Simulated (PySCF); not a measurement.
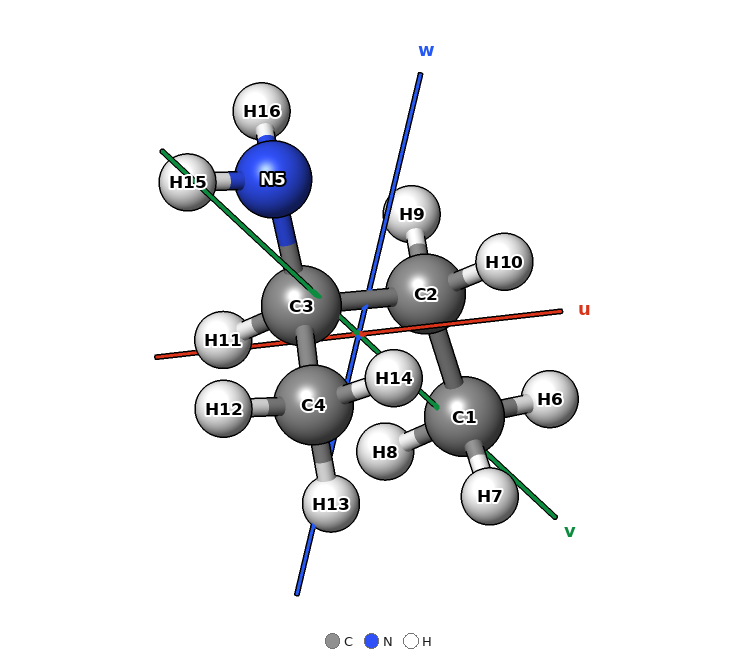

The lines u, v and w are the principal axes of the static dipole polarisability. Computed geometry: PBE0-D3(BJ)/def2-SVP optimisation. No frequency run is at hand to confirm it as a minimum. Computed with PBE0/6-31+G* (PySCF 2.14.0).

> Along which axis is the molecule most polarisable, and along which least?

Most along v (close to the long direction C1···N5), least along u.

> Give the three principal values.

u 52.6, v 61.8, w 57.0 bohr³; mean 57.2, anisotropy 8.0 bohr³.

Run time: the TDDFT PBE0/6-31+G* run behind this (16 atoms in its input) took 11 s of wall time on one thread of Arm Neoverse V1, with a peak memory of 0.53 GiB. The host was shared with other jobs.
